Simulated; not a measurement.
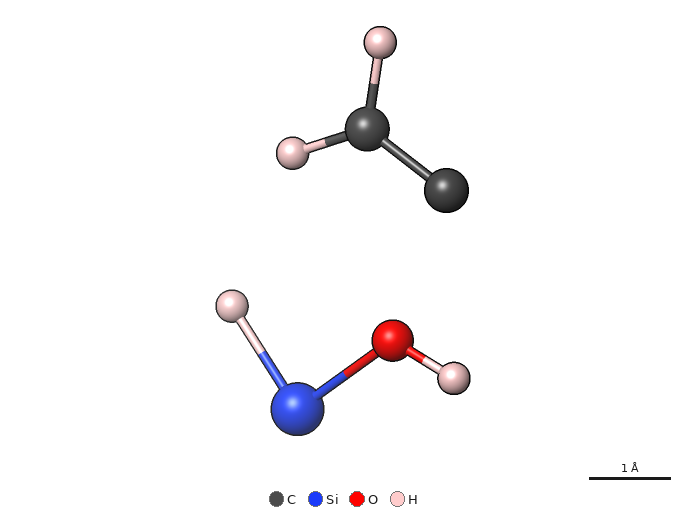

The picture comes from a calculation with the program.

The picture shows a molecular structure as a ball-and-stick model.

Describe the molecule.

The species is C2H4OSi. Judged by distances it falls into 2 fragments: C2H2, H2OSi. Coordination: 1 C trigonal planar; 1 Si bent; 1 O bent.

Time and hardware: the run behind this (8 atoms in its input) took 29 s of wall time on 2 threads of AMD EPYC 9B45. The host was shared, and the program was a development build.
